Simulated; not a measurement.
Single-point calculation, with input and output: MnI3 (part 1 of 2)

The run: single-point calculation of MnI3 (Pm-3m, 8 atoms in the cell). Method and program: DFT PBE, scalar-relativistic, plane waves, PAW, spin-polarised.

The structure was built on a prototype by a generator; it need not be a known phase. It belongs to a series of runs on one base structure; here: antiferromagnetic, doubled cell, propagation vector (0, 0, 1/2). Figures and captions count atoms from 1; the log counts them from 0 in places.

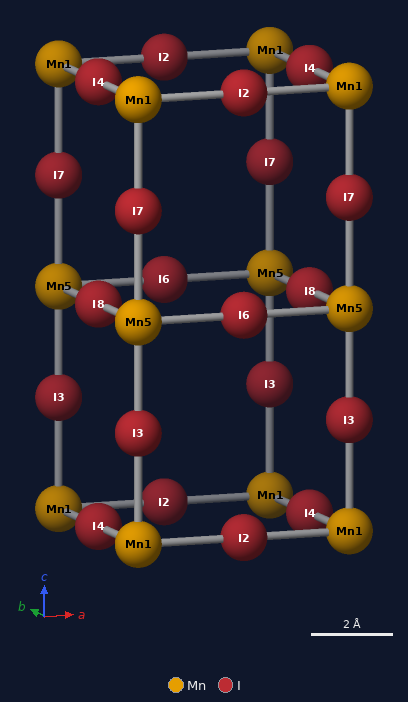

Fig. 1: The input geometry (ball-and-stick view of the cell of the calculation, seen slightly off an axis; atoms are numbered from 1 in the order of the input). An atom can appear more than once, as a periodic image.

**Input**
```yaml
crystal:
  lattice:
    - [5.5775439773, 0.0, 0.0]
    - [0.0, 5.5775439773, 0.0]
    - [0.0, 0.0, 11.1550879546]
  atoms:
    - { symbol: Mn, position: [0.0, 0.0, 0.0], spin: 4.0 }
    - { symbol: I, position: [0.5, 0.0, 0.0] }
    - { symbol: I, position: [0.0, 0.0, 0.25] }
    - { symbol: I, position: [0.0, 0.5, 0.0] }
    - { symbol: Mn, position: [0.0, 0.0, 0.5], spin: -4.0 }
    - { symbol: I, position: [0.5, 0.0, 0.5] }
    - { symbol: I, position: [0.0, 0.0, 0.75] }
    - { symbol: I, position: [0.0, 0.5, 0.5] }
basis:
  ecutwfc: 420
  ecutrho_ratio: 4
kpoints:
  mp_grid: { grid: [6, 6, 3] }
hamiltonian:
  xc: pbe
scf:
  occupations: { method: gaussian, width: 0.05 }
output:
  forces: true
  stress: true
  eigenvalues: true
  populations: true
  write_density: true
  write_potential: true
  elf: true
  volumetric_format: npy
magnetization:
  spin_polarized: true
```

Launch command:
```bash
dft run input.yaml --threads 2 --pin off --max-ram 2662MiB --backend cpu --events-out ev --progress --plain --runs-dir out
```

**The program's output**
```
Engine: dft, aarch64-unknown-linux-gnu
Pseudopotentials: kind: paw
Pseudopotential: Mn, paw, valence charge 15, recommended cutoff 420 eV (normal), Mn.paw
Pseudopotential: I, paw, valence charge 17, recommended cutoff 420 eV (normal), I.paw
Functional definition: PBE
  parameter kappa = 0.804
  parameter beta = 0.06672455060314922
  exchange = pbe_x(kappa = kappa, mu = beta*pi^2/3)
  correlation = pbe_c(beta = beta)
Crystal: 8 atoms, lattice volume = 347.024 Å³
Basis set: ecut = 420 eV, 6801 PW (Γ), exchange–correlation on 80×80×150 points (8 copies of the dense FFT grid, shifted against one another)
Bands: 84, of which v1, the nominal top of the filled ones, is band 66 counted from 1 (65 counted from 0)
Symmetry: 16 space group operations
Space group: P4/mmm (ITA 123), of the structure as read, at distance tolerance 7.0e-5 Å
Magnetic group: BNS 123.348 (UNI 1008), of the structure as read, at distance tolerance 7.0e-5 Å
k-points: 20 of 108
Non-local potential: Mn, projectors of the file, l = 0: 3, l = 1: 2, l = 2: 3, l = 3: 1
Non-local potential: I, projectors of the file, l = 0: 2, l = 1: 2, l = 2: 2, l = 3: 2
PAW form: soft (Blöchl's): semilocal exchange-correlation on the pseudo side does not see the compensation charge
PAW one-centre angular grid: Mn, 590 points (default); XC on 64 Gauss nodes
PAW one-centre angular grid: I, 590 points (default); XC on 64 Gauss nodes
Initial density: superposition of atomic densities (chi_scale 0.1, normalization cell, long waves kept (reshape's long-wave potential 0.02 eV rms))
Starting moments: Σ|m| = 8 μB on 2 of 8 sites
Starting magnetic order: antiferromagnet; a translation exchanges its spin sublattices: spin-degenerate at every k-point
Initial wavefunctions: pseudopotential atomic-orbital guess
Functional: x = pbe(κ = 0.804, μ = 0.2195149727645171), c = pbe(β = 0.06672455060314922)
the translation (0, 0, 0.5) carries every atom to within crystal.symmetry.tolerance of an atom of its element with the starting moment reversed, but both spin channels are solved: the dense FFT box has an odd point count along it
SCF iter   1: F=—  HF=-52877.288567 eV  |F-HF|=—  |Δ(HF+E_count)|=         —  Δρ=4.30e-2 (↑4.30e-2 ↓4.30e-2)  dr2=3.34e1  dr2_m=2.09e-1  M=0.000 μB ∫|m|=8.269 μB  β_m=0.30  ethr=3.10e-3  ⟨swp⟩=8.5  Hψ=14930  notcnv=0  defer=18
Mixer restart at iter 1: flushing history
preconditioner: auto → none  [metal: Δε(μ)=0.028 eV  Ē_g=8.632 eV  σ=0.050 eV  W_gap=0.30  n_scr=60 (ndim 8)  ℏωp=14.9 eV  f_vac=0.257  D(μ)=9.14/eV (n_scr^D=54)  sad-step TF]
SCF iter   2: F=—  HF=-52876.928435 eV  |F-HF|=—  |Δ(HF+E_count)|=   3.60e-1  Δρ=1.51e-2 (↑1.51e-2 ↓1.51e-2)  dr2=5.19e0  dr2_m=1.87e-1  M=0.000 μB ∫|m|=8.795 μB  β_m=0.36  ethr=3.10e-3  ⟨swp⟩=3.8  Hψ=7204  notcnv=0  defer=438
SCF iter   3: F=—  HF=-52876.331341 eV  |F-HF|=—  |Δ(HF+E_count)|=   5.97e-1  Δρ=6.59e-3 (↑6.59e-3 ↓6.59e-3)  dr2=1.86e-1  dr2_m=2.64e-2  M=0.000 μB ∫|m|=8.867 μB  β_m=0.44  ethr=3.10e-3  ⟨swp⟩=3.0  Hψ=5072  notcnv=0  defer=454
SCF iter   4: F=—  HF=-52876.247086 eV  |F-HF|=—  |Δ(HF+E_count)|=   8.43e-2  Δρ=4.12e-3 (↑4.12e-3 ↓4.11e-3)  dr2=9.42e-2  dr2_m=3.28e-2  M=0.000 μB ∫|m|=8.993 μB  β_m=0.46  ethr=1.41e-4  ⟨swp⟩=2.5  Hψ=6733  notcnv=0  defer=454
SCF iter   5: F=—  HF=-52876.259140 eV  |F-HF|=—  |Δ(HF+E_count)|=   1.21e-2  Δρ=2.81e-3 (↑2.80e-3 ↓2.81e-3)  dr2=5.43e-2  dr2_m=1.86e-2  M=0.001 μB ∫|m|=8.985 μB  β_m=0.49  ethr=7.13e-5  ⟨swp⟩=2.2  Hψ=4615  notcnv=0  defer=454
SCF iter   6: F=—  HF=-52876.265092 eV  |F-HF|=—  |Δ(HF+E_count)|=   5.95e-3  Δρ=1.80e-3 (↑1.80e-3 ↓1.74e-3)  dr2=2.23e-2  dr2_m=8.38e-3  M=-0.001 μB ∫|m|=9.082 μB  β_m=0.55  ethr=4.11e-5  ⟨swp⟩=2.0  Hψ=4658  notcnv=0  defer=454
SCF iter   7: F=—  HF=-52876.265528 eV  |F-HF|=—  |Δ(HF+E_count)|=   4.35e-4  Δρ=1.16e-3 (↑7.79e-4 ↓1.16e-3)  dr2=3.94e-2  dr2_m=1.98e-3  M=0.036 μB ∫|m|=9.088 μB  β_m=0.34  ethr=1.69e-5  ⟨swp⟩=1.1  Hψ=3847  notcnv=0  defer=454
SCF iter   8: F=—  HF=-52876.262435 eV  |F-HF|=—  |Δ(HF+E_count)|=   3.09e-3  Δρ=3.66e-4 (↑3.39e-4 ↓3.66e-4)  dr2=5.80e-4  dr2_m=3.48e-4  M=0.003 μB ∫|m|=9.100 μB  β_m=0.43  ethr=1.69e-5  ⟨swp⟩=1.0  Hψ=3374  notcnv=0  defer=454
SCF iter   9: F=—  HF=-52876.262437 eV  |F-HF|=—  |Δ(HF+E_count)|=   1.61e-6  Δρ=9.69e-5 (↑9.69e-5 ↓9.09e-5)  dr2=2.33e-5  dr2_m=2.52e-5  M=0.001 μB ∫|m|=9.107 μB  β_m=0.61  ethr=4.39e-7  ⟨swp⟩=2.0  Hψ=4428  notcnv=0  defer=454
SCF iter  10: F=—  HF=-52876.262473 eV  |F-HF|=—  |Δ(HF+E_count)|=   3.57e-5  Δρ=3.40e-5 (↑3.40e-5 ↓3.35e-5)  dr2=7.78e-6  dr2_m=2.51e-6  M=0.000 μB ∫|m|=9.111 μB  β_m=0.72  ethr=1.76e-8  ⟨swp⟩=2.0  Hψ=5244  notcnv=0  defer=454
SCF iter  11: F=—  HF=-52876.262477 eV  |F-HF|=—  |Δ(HF+E_count)|=   3.93e-6  Δρ=3.16e-5 (↑1.59e-5 ↓3.16e-5)  dr2=7.52e-6  dr2_m=6.26e-7  M=0.001 μB ∫|m|=9.112 μB  β_m=0.57  ethr=5.89e-9  ⟨swp⟩=2.0  Hψ=5937  notcnv=0  defer=454
SCF iter  12: F=—  HF=-52876.262476 eV  |F-HF|=—  |Δ(HF+E_count)|=   2.09e-7  Δρ=1.65e-5 (↑1.65e-5 ↓9.26e-6)  dr2=1.79e-6  dr2_m=2.04e-7  M=0.000 μB ∫|m|=9.113 μB  β_m=0.48  ethr=5.69e-9  ⟨swp⟩=2.0  Hψ=5530  notcnv=0  defer=454
SCF iter  13: F=—  HF=-52876.262476 eV  |F-HF|=—  |Δ(HF+E_count)|=   4.72e-8  Δρ=3.75e-6 (↑3.43e-6 ↓3.75e-6)  dr2=5.25e-8  dr2_m=2.89e-8  M=0.000 μB ∫|m|=9.113 μB  β_m=0.62  ethr=1.36e-9  ⟨swp⟩=2.0  Hψ=5803  notcnv=0  defer=454
SCF iter  14: F=—  HF=-52876.262476 eV  |F-HF|=—  |Δ(HF+E_count)|=   6.18e-8  Δρ=2.75e-6 (↑2.75e-6 ↓2.62e-6)  dr2=1.07e-7  dr2_m=1.15e-8  M=0.000 μB ∫|m|=9.113 μB  β_m=0.62  ethr=3.98e-11  ⟨swp⟩=2.0  Hψ=5982  notcnv=0  defer=454
SCF iter  15: F=-52876.262476 eV  HF=-52876.262476 eV  |F-HF|=4.98e-9  |Δ(HF+E_count)|=   3.54e-9  Δρ=9.66e-7 (↑9.66e-7 ↓4.82e-7)  dr2=6.62e-9  dr2_m=1.12e-9  M=0.000 μB ∫|m|=9.113 μB  ethr=3.98e-11  ⟨swp⟩=17.9  Hψ=26809  notcnv=0
SCF 1 converged in 15 iterations: F = -52876.262476 eV  dr2 = 6.62e-9
  greatest PAW one-centre occupation: 1.003 electrons in one spin orbital (limit 2), on the Mn atom at site 0 (counted from 0), in its partial waves of l = 1
```

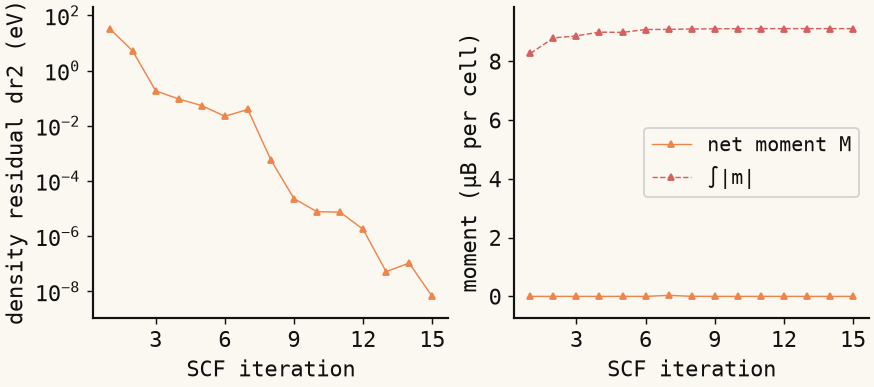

Fig. 2: Convergence of the self-consistent field: density residual dr2 and magnetic moment against the SCF iteration. The residual comes down, with one marked jump up, by a factor of about 2, at step 14. The net moment stays at 0.0 μB per cell.

```
WARN: an SCF from ferromagnetic starting moments (-4.00, 0.00, 0.00, 0.00, -4.00, 0.00, 0.00, 0.00 Bohr magnetons, atom by atom) was not made, by what the run has read of turns of its moments that order reads lower: the deck asks for what bars it, or types moments that do (magnetization.spin_polarized, in the input reference, names some of the keys), or the run goes by scf.lower_state_search: light, the default, which as a rule tries one only behind a close that has lost an order of both signs, or on which an open d or half-filled 4f shell of a PAW file has lost a moment that was set nearer to Hund's than to what is left; or, under a Hubbard U, one that names an f shell that the input leaves bare beside given moments, or a larger moment for a shell of low spin that is given one. standard, with a start from the atoms, tries one behind each close (in a relaxation, ahead of its steps or at their end). To set out from that order, type those moments (crystal.atoms[].spin; where shells were raised to Hund's moment, beside crystal.symmetry.detect: false) under scf.lower_state_search: light. The bands of the close that named these starting moments, or of the one ahead of a search that led to it (under cold or Methfessel-Paxton smearing those of the Gaussian ahead of it) read a cost of -27.40 meV for the turn to them, carried on from a small turn (-27.40 by the pairs of d shells alone)
WARN: The input density's exchange-correlation potential varies sharply where the density is thin. Do not read a vacuum level from v_tot or v_xc, or from such a field of the output density. On a cell that repeats whose density bears no net charge and no dipole along the vacuum's axis use v_es (v_loc + v_h of the components); under efield.dipole_correction with no amplitude use v_es + v_field, which holds any external_charges[].barrier, or the levels of the report's work_function block, which leave it out; under a non-zero efield.amplitude the vacuum is tilted and has no level; on a cell that repeats and bears such a dipole with no correction it is tilted too, and efield.dipole_correction with no amplitude gives each side of its ramp a level where efield: is served; in a cell that repeats whose density bears a net charge (total_charge, or a fill off its count) it is curved and has none; of a slab under crystal.periodic whose density bears no net charge use v_es, which has a level on each side, short of where the two are joined; of another it falls or rises all the way out and has none; of a slab beside external_charges read slab_vacuum_level instead, which it has where they leave it neutral. The grid or the basis barely resolves most such structure, and the values can differ between equally converged runs; as a rule a tighter scf.convergence.dr2_threshold does not remove it. Where the density itself ripples (under the LDA too) a higher basis.ecutwfc lessens it. The files hold the spikes' plane waves up to the density's cutoff. Files: v_tot and the like, and their columns of v_z.tsv (output.write_potential); v_xc and the like, and their columns of v_comp_z.tsv (output.write_potential_components); where files of the output density stand in their place, no point of their own thin density is over the threshold below, and this is of outcome.potential() and, of a run that writes arrays (npy), the arrays of these names. Measured: with its Gaussian average of σ = 0.25 Å subtracted twice, the exchange-correlation potential is over 0.1 eV at 602 of the grid points where the equally averaged density (valence and model cores) is under 1e-3 e/Å³, and 2.89 eV at the most among them, at an averaged density of 5.1e-4 e/Å³. See output.write_potential in the manual, Limitations
SCF converged after 15 iterations
Magnetization: 0.0001 μB (66.0001 up, 65.9999 down)
Absolute magnetization: 9.1207 μB (∫|ρ↑−ρ↓|, with the PAW one-centre terms)
Spin contamination: 4.6469 ħ² per cell (⟨S²⟩ above its minimum at these occupations)
Per-site moments (μB) at R_I (Å): [(3.9963988794865153, 1.1503684453181249), (0.056836687979513356, 1.150368445318125), (2.2470776951673906e-5, 1.150368445318125), (0.056836687979511476, 1.150368445318125), (-3.9964005022561153, 1.150368445318125), (-0.056814812425935945, 1.150368445318125), (2.2470776952384797e-5, 1.1503684453181249), (-0.05681481242593769, 1.150368445318125)]
Free energy (F): -52876.262476 eV
Harris-Foulkes:  -52876.262476 eV  (|F-HF|=4.98e-9)
Internal energy: -52876.250072 eV  (E = F + TS)
E sigma→0 (E₀):  -52876.256274 eV
Entropy (-TS):   -0.012404 eV (-1.551 meV/atom)
Fermi energy:    3.615078 eV
```

The PBE single point behind this (8 atoms in its input) took 66 s on 2 threads of Arm Neoverse V2, with a peak memory of 1.2 GiB. The host was shared, and the program was a development build.
